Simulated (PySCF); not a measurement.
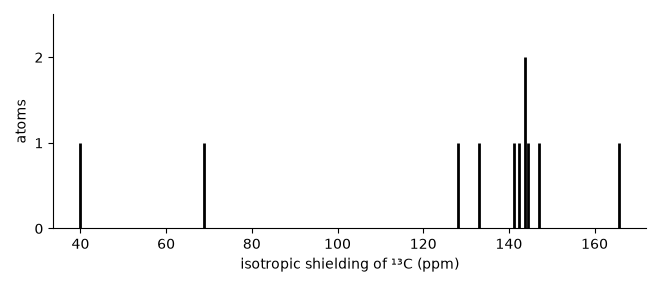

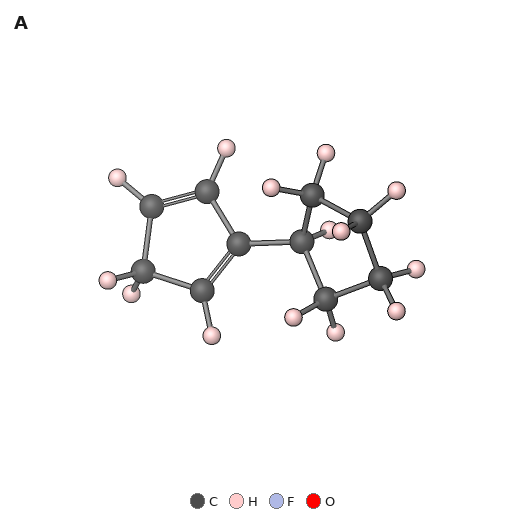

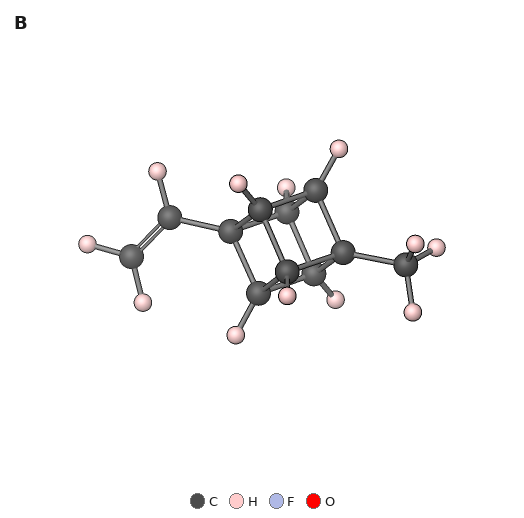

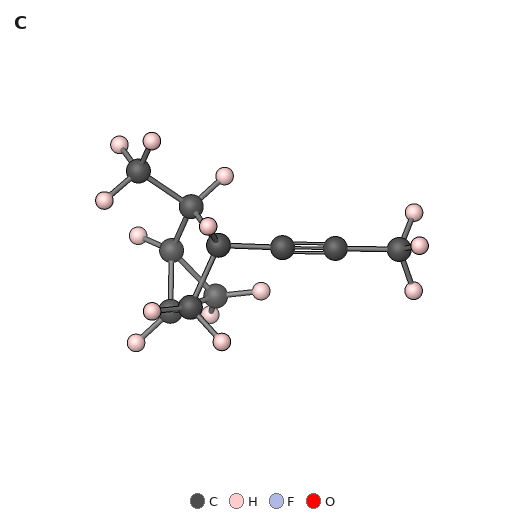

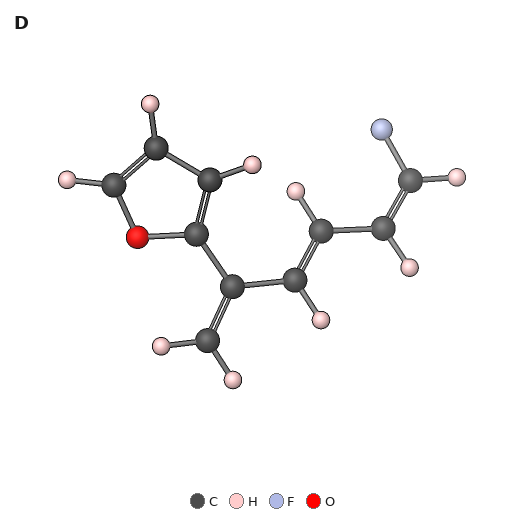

The sticks are computed shieldings of one of the molecules, for one fixed geometry (GFN2-xTB) with near-equal lines merged to their mean. Low shielding means a high chemical shift. Method: GIAO PBE0/pcSseg-1 NMR shielding, non-relativistic, gas phase (PySCF 2.14.0).

### Which molecule gives this pattern?

B, `C=C[C@]12[C@@H]3[C@@H]4[C@H]1[C@@H]1[C@H]2[C@H]3[C@]41C`. Its 11 C atoms give lines at 39.9, 68.8, 128.1, 133.0, 141.2, 142.3, 143.8 (2 atoms), 144.5, 146.9, 165.8 ppm.

Timing: 4 timed runs behind this (PBE0/pcSseg-1 NMR shielding; inputs of 21 to 24 atoms) took 72 s to 1.9 min of wall time each, on one thread of Arm Neoverse N1 or Arm Neoverse V2. The hosts were shared, so the times are rough.
